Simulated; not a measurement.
## Electronic structure of ClFGaH···CH4 in real space

Input

```
crystal:
  periodic: [false, false, false]
  atoms:
    - { symbol: Ga, position_ang: [-0.085826, -0.440084, -0.536933] }
    - { symbol: C, position_ang: [-0.0307, -0.253524, 2.632873] }
    - { symbol: H, position_ang: [-0.969636, -0.15878, 3.208712] }
    - { symbol: H, position_ang: [0.819262, -0.435159, 3.31616] }
    - { symbol: H, position_ang: [0.156748, 0.698381, 2.092988] }
    - { symbol: Cl, position_ang: [1.925263, 0.173406, -0.994507] }
    - { symbol: H, position_ang: [-1.35671, 0.426247, -0.769397] }
    - { symbol: F, position_ang: [-0.196661, -2.073492, 0.037195] }
    - { symbol: H, position_ang: [-0.113841, -1.111295, 1.932411] }
basis:
  gaussian: { orbitals: def2-SVP }
hamiltonian:
  xc: pbe
  dispersion: d4
relax:
  f_tol: 0.03
  max_steps: 50
output:
  orbitals: {}
```

Launched as:

```sh
dft run input.yaml --threads 2 --pin off --max-ram 3072MiB --backend cpu --events-out ev --progress --plain --runs-dir out
```

The fields are those of the run's last geometry, not of the input's.

Computed with RKS PBE-D4/def2-SVP.

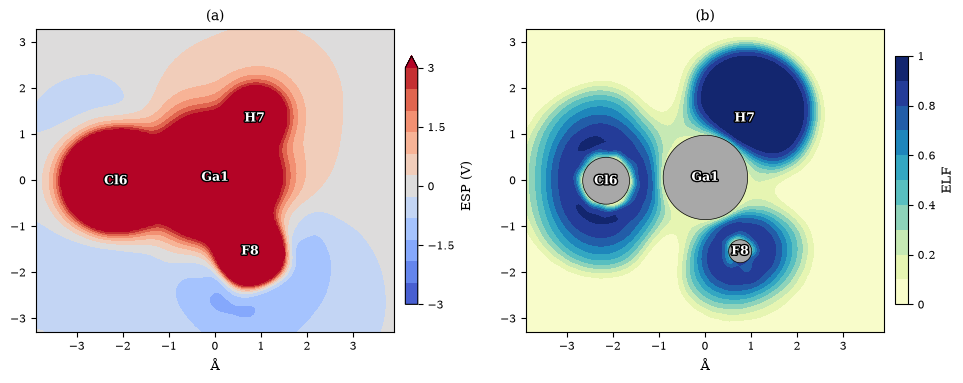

Figure 1. (a) molecular electrostatic potential; (b) ELF on the plane of atoms Cl6, Ga1 and F8. Grey discs cover the atomic cores in the ELF map.

> Interpret the plot.

The section cuts through Ga, Cl, H and F sites.
Ga–F (1.77 Å): the ELF peaks at about 0.85 in the valence shell of F, 0.6 Å from its nucleus, and is about 0.15 at the midpoint.
Ga–Cl (2.16 Å): the ELF peaks at about 0.85 in the valence shell of Cl, 0.8 Å from its nucleus, and is about 0.55 at the midpoint.
Ga–H (1.56 Å): the ELF climbs to about 1 towards the hydrogen.
The ELF also peaks beside F8 and Cl6, away from the bonds: lone-pair regions.
Outside the dense part of the complex the potential is most negative (−1.5 V) near F8.

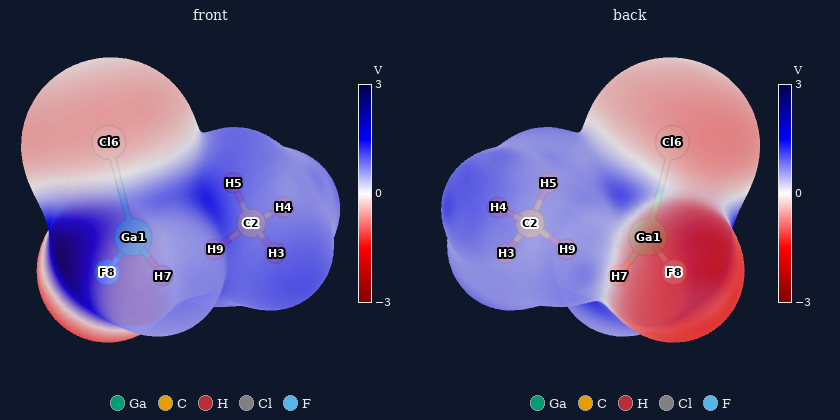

Figure 2. The electrostatic potential painted on the density surface at 0.002 e/bohr³, seen from the front and from behind; red is negative and blue positive.

> Which sites attract a positive test charge, and which a negative one?

A positive charge is drawn to the negative regions and a negative charge to the positive ones. The most negative region (about −1.3 V) lies over F8, the most positive (about +2.5 V) over Ga1.

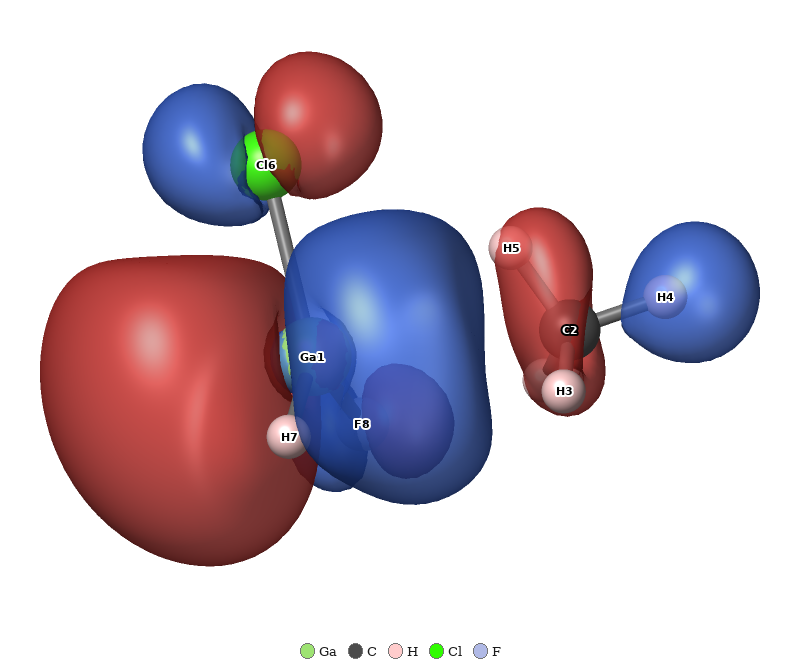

Figure 3. The LUMO at ±0.06 Å⁻³ᐟ² (red and blue are the two phases), seen at a tilt.

> Where does this orbital lie, and at what energy?

By Hirshfeld shares it lies mainly on Ga1 (about 65 %) and Cl6 (about 10 %). Its energy is −1.67 eV.

Cost: the PBE-D4/def2-SVP relaxation behind this (9 atoms in its input) took 47 s of wall time on 2 threads of Intel Xeon Platinum 8259CL (Skylake/Cascade Lake), with a peak memory of 0.17 GiB. The host was shared with other jobs. The program was a development build.
